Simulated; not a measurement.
A series of calculations on CH5Al2FOSi

**1. Relaxation**

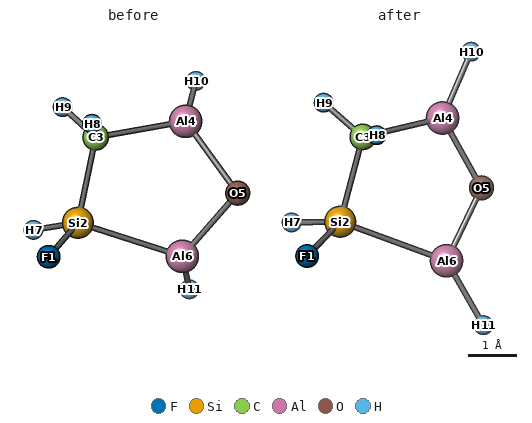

The structure of CH$_{5}$Al$_{2}$FOSi before (left) and after (right) a relaxation, at one scale.

A ball-and-stick model, seen at a tilt.

The run was meant to prepare an end point of a later path (hydrogen shift) calculation, from a guessed geometry; whether the relaxed structure still is that end point isn't judged here.

Theory: RKS BHLYP-D4/def2-SVP.

Input file:
```yaml
crystal:
  periodic: [false, false, false]
  atoms:
    - { symbol: F, position_ang: [-2.0016, -1.9271, -0.2006] }
    - { symbol: Si, position_ang: [-0.7113, -1.0755, 0.4075] }
    - { symbol: C, position_ang: [0.5302, -0.765, -0.9406] }
    - { symbol: Al, position_ang: [0.9914, 1.2129, -0.8565] }
    - { symbol: O, position_ang: [-0.5234, 2.2298, -0.3945] }
    - { symbol: Al, position_ang: [-1.2101, 1.1736, 0.9307] }
    - { symbol: H, position_ang: [-0.0899, -1.7861, 1.5525] }
    - { symbol: H, position_ang: [0.1905, -1.0265, -1.9258] }
    - { symbol: H, position_ang: [1.491, -1.3254, -0.6728] }
    - { symbol: H, position_ang: [2.375, 1.6536, -0.3532] }
    - { symbol: H, position_ang: [-0.9763, 1.5786, 2.4739] }
basis:
  gaussian: { orbitals: def2-SVP }
hamiltonian:
  xc: { name: BHLYP }
  dispersion: d4
relax:
  f_tol: 0.02
  max_steps: 50
```

Command:
```bash
dft run input.yaml --threads 2 --pin off --max-ram 3072MiB --backend cpu --events-out ev --progress --plain --runs-dir out
```

**Summarise the run.**

H11 moves most after the best rigid fit: 1.39 Å. By element the largest moves are H 1.39 Å, O 1.08 Å, Al 0.39 Å, F 0.25 Å, Si 0.14 Å, C 0.08 Å. Among the contacts that change: Al4–O5 1.882 → 1.710 Å, O5–Al6 1.828 → 1.713 Å, Si2–Al6 2.362 → 2.461 Å, C3–Al4 2.033 → 1.962 Å. Among the angles between lasting bonds that change: Si2–Al6–H11 114.9° → 140.1°, Al4–O5–Al6 99.7° → 122.0°, Al4–C3–H9 106.0° → 116.9°. Over 13 geometry steps the energy falls by 157.0 kJ/mol. Largest force component: 3.2 eV/Å at the start, 0.014 eV/Å at the end. The run took 2.2 min on 2 threads of AMD EPYC 7B13 (Zen 3) (shared host), peak memory 0.31 GiB.

**2. Relaxation**

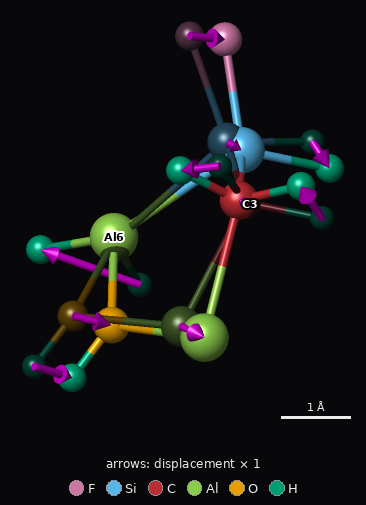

A relaxation of CH5Al2FOSi. The starting structure is drawn faded, the final one solid; purple arrows show the displacements, at their true length. The two geometries are superimposed by the best rigid fit.

A ball-and-stick model, seen from a free direction.

The run was meant to prepare an end point of a later path (hydrogen shift) calculation, from a guessed geometry; whether the relaxed structure still is that end point isn't judged here.

Theory: RKS BHLYP-D4/def2-SVP. Settings: no spin polarisation; force threshold 0.02 eV/Å; at most 50 steps.

Atoms of which element are displaced furthest, and by how much?

Hydrogen: up to 1.55 Å, against 0.65 Å for fluorine.

What happened in the run?

The energy falls by 1.621 eV in 15 geometry steps. The largest force component goes from 2.6 to 0.016 eV/Å. The largest move after the best rigid fit is that of an H atom, 1.55 Å. By element the largest moves are H 1.55 Å, F 0.65 Å, O 0.59 Å, Al 0.56 Å, Si 0.24 Å, C 0.11 Å. Some distances before and after: Al–O 1.882 → 2.085 Å, Al–Si 2.362 → 2.431 Å, Al–O 1.828 → 1.775 Å, C–H 1.144 → 1.097 Å. Bond angles that change, for instance: Si–Al–H 114.9° → 148.8°, Al–O–H 152.5° → 124.6°, Al–O–Al 99.7° → 125.0°.

**3. Path**

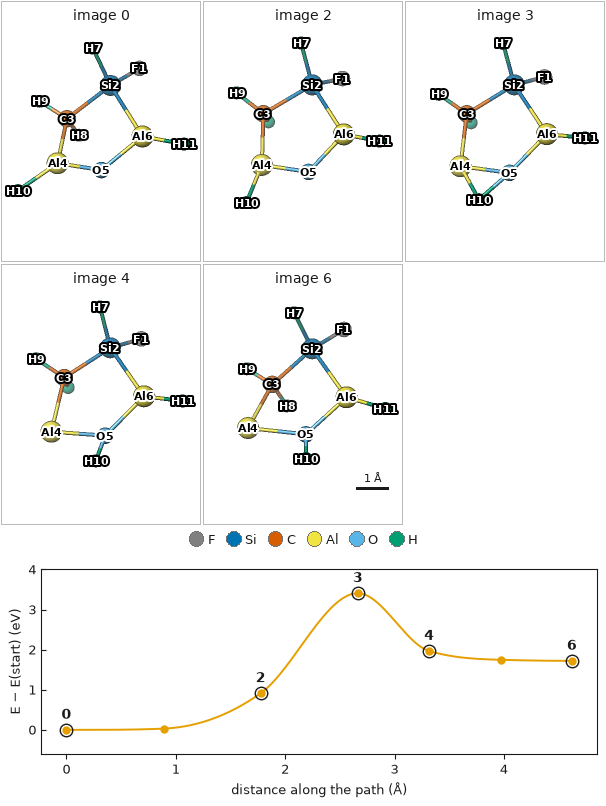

A nudged-elastic-band calculation for CH$_{5}$Al$_{2}$FOSi. Images are numbered from 0 (start) to 6 (end). The picture is a ball-and-stick view, seen from a free direction.

Level of theory: RKS BHLYP-D4/def2-SVP. Settings: 5 movable images; climbing image; force threshold 0.05 eV/Å; iteration limit 27; starting path through a guess of the saddle point.

### Describe the mechanism and the energy profile.

A hydrogen atom shifts from one atom to another. Breaking: Al4–H10 (1.57 → 1.69 at the top → 2.57 Å). Forming: O5–H10 (2.86 → 1.34 at the top → 0.96 Å). Forward barrier 3.41 eV, backward barrier 1.69 eV, with image 3 at the top; the reaction energy is +1.72 eV. The band converged in 16 iterations. The largest component of the band force went from 18 to 0.038 eV/Å. The climbing image converged on the top of the path. Its vibrational analysis gives 2 imaginary modes over 30i cm⁻¹, so it isn't confirmed as a transition state.

Cost: 10 min on 2 threads of AMD EPYC 7B13 (Zen 3) (shared host), peak memory 0.33 GiB.
